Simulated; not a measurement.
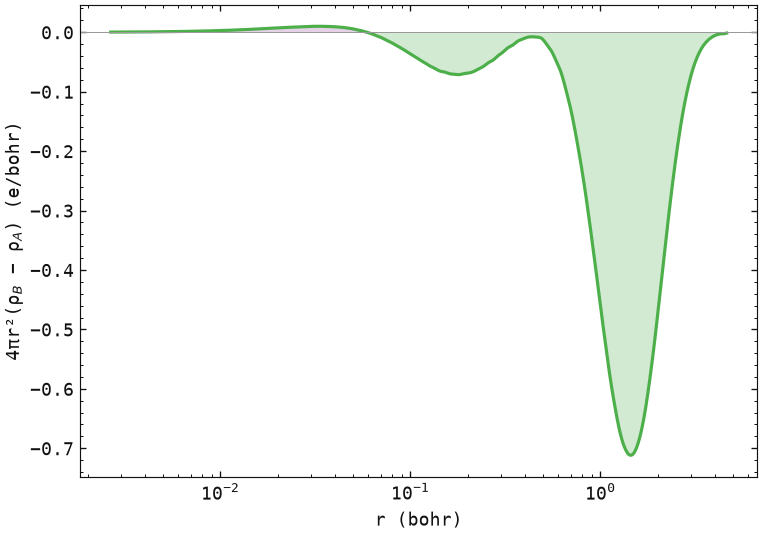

Two charge states of potassium were computed: K²⁺ in [Ne] 3s2 3p5 (high spin); K³⁺ in [Ne] 3s2 3p4 (high spin). Computed with the in-house radial solver: scalar-relativistic Kohn-Sham, SCAN, spin-polarised, spherical densities, finite nucleus.

The plot shows the radial density of run B less that of run A; on the logarithmic r axis, areas aren't charges.

Assign A and B and describe the change of the density.

Answer. A is K²⁺ in [Ne] 3s2 3p5 (high spin); B is K³⁺ in [Ne] 3s2 3p4 (high spin). B holds hardly more charge than A anywhere and 1.0 electrons fewer where it is negative (most at r = 1.4 bohr), a net change of −1. The energy of B less that of A is 46.0 eV.

Of two timed runs behind this, the shorter took 0.17 s of wall time and the longer 0.18 s, on one thread (processor not recorded).
